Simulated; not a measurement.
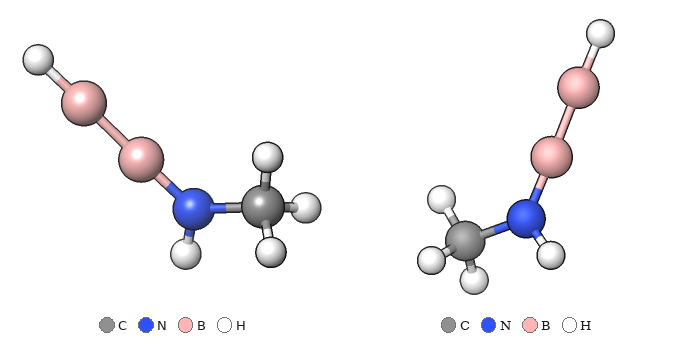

Source: calculation with the program.

Both panels show the same species.

Describe the molecule.

It has 9 atoms: 1 carbon, 5 hydrogen, 2 boron and 1 nitrogen (CH5B2N). The point group is Cs. Coordination: 1 C tetrahedral; 1 N trigonal planar; 2 B linear.

Time and hardware: a run of the calculation behind this (9 atoms in its input) needed 31 s on 2 threads of Intel Xeon Platinum 8259CL. The host was shared, so the time is rough. The program was a development build.
